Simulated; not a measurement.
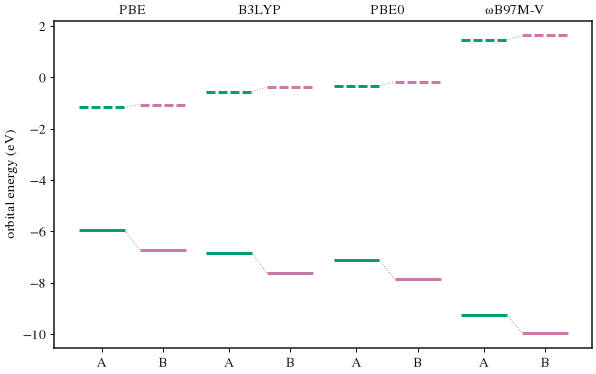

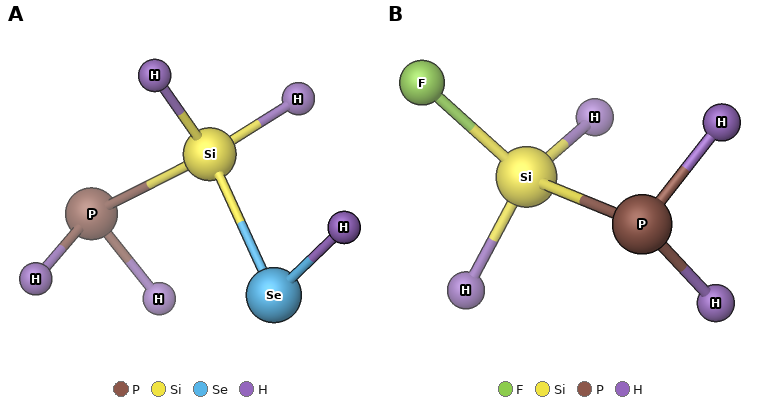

One change: A, SiPH₅Se (SMILES P[SiH2][SeH]), becomes B, SiPH₄F (SMILES F[SiH2]P). SeH on Si is replaced by F. HOMO (solid) and LUMO (dashed) computed in def2-TZVPP at PBE0-D4/def2-TZVP geometries, both minima by their frequencies, gas phase. Empty levels above zero depend strongly on the basis.

What does the change do to HOMO and LUMO?

PBE: the HOMO falls by 0.78 eV, the LUMO rises by 0.11 eV, and the separation goes from 4.78 to 5.67 eV. B3LYP: the HOMO falls by 0.78 eV, the LUMO rises by 0.18 eV, and the separation goes from 6.30 to 7.26 eV. PBE0: the HOMO falls by 0.76 eV, the LUMO rises by 0.15 eV, and the separation goes from 6.78 to 7.68 eV. ωB97M-V: the HOMO falls by 0.69 eV, the LUMO rises by 0.17 eV, and the separation goes from 10.72 to 11.58 eV.

Do the functionals agree on the effect?

They agree on the direction for both levels; the HOMO shift lies between −0.78 and −0.69 eV and the LUMO shift between 0.11 and 0.18 eV, while the separations themselves differ by up to 5.9 eV between functionals.
